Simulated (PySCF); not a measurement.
```yaml
atoms:
  - { symbol: C, position_ang: [-2.9421, 0.4077, 0.0579] }
  - { symbol: O, position_ang: [-2.2404, -0.8069, -0.0084] }
  - { symbol: C, position_ang: [-0.8807, -0.7002, -0.0288] }
  - { symbol: C, position_ang: [-0.0206, -1.8296, -0.1006] }
  - { symbol: C, position_ang: [1.2517, -1.3479, -0.1060] }
  - { symbol: N, position_ang: [1.2349, 0.0176, -0.0451] }
  - { symbol: Si, position_ang: [2.6378, 1.0517, 0.0434] }
  - { symbol: C, position_ang: [-0.0860, 0.4097, 0.0062] }
  - { symbol: H, position_ang: [-2.7242, 1.0425, -0.8084] }
  - { symbol: H, position_ang: [-3.9999, 0.1490, 0.0612] }
  - { symbol: H, position_ang: [-2.6978, 0.9597, 0.9725] }
  - { symbol: H, position_ang: [-0.3350, -2.8523, -0.1438] }
  - { symbol: H, position_ang: [2.1836, -1.8762, -0.1507] }
  - { symbol: H, position_ang: [3.2154, 0.9585, 1.3869] }
  - { symbol: H, position_ang: [2.1487, 2.3986, -0.2369] }
  - { symbol: H, position_ang: [3.5798, 0.5793, -0.9701] }
  - { symbol: H, position_ang: [-0.3323, 1.4507, 0.0606] }
```

Geometry: GFN2-xTB.

All numbers below come from PySCF, PBE0/def2-SVPD, SCF density, gas phase.

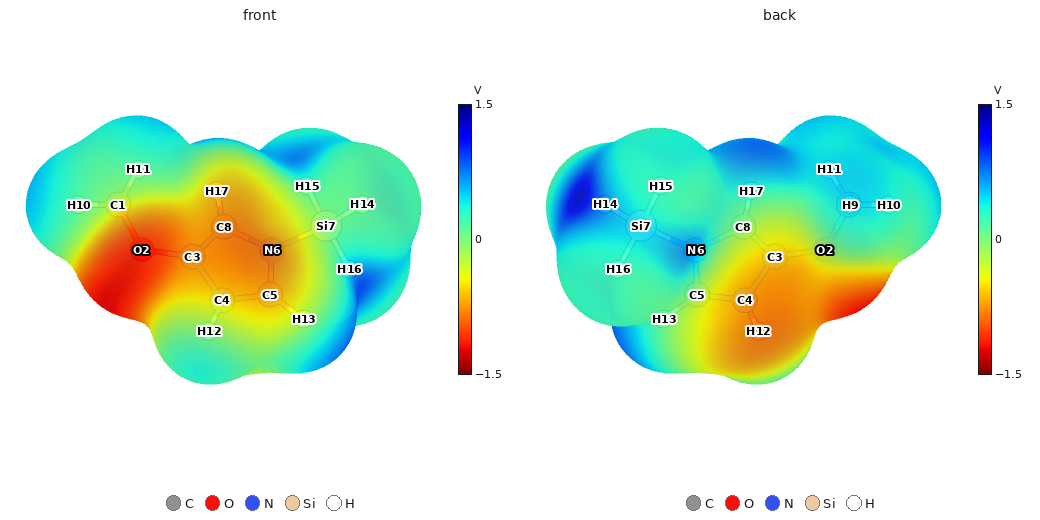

C5H9NOSi (SMILES COc1ccn([SiH3])c1). The molecular electrostatic potential painted on the density surface at 0.001 e/bohr³, seen from the front and from behind; red is negative and blue positive.

Which sites attract a positive test charge, and which a negative one?

A positive charge is drawn to the negative regions and a negative charge to the positive ones. The most negative region (about −1.2 V, or −28 kcal/mol for a unit charge) lies over O2, the most positive (about +1.2 V, or +28 kcal/mol for a unit charge) over Si7. O2 is a likely acceptor of a hydrogen bond.

How polar is the molecule by this calculation?

Its dipole moment is 2.10 D.

Cost: the TDDFT PBE0/def2-SVPD run behind this (17 atoms in its input) took 69 s of wall time on one thread (processor not recorded).
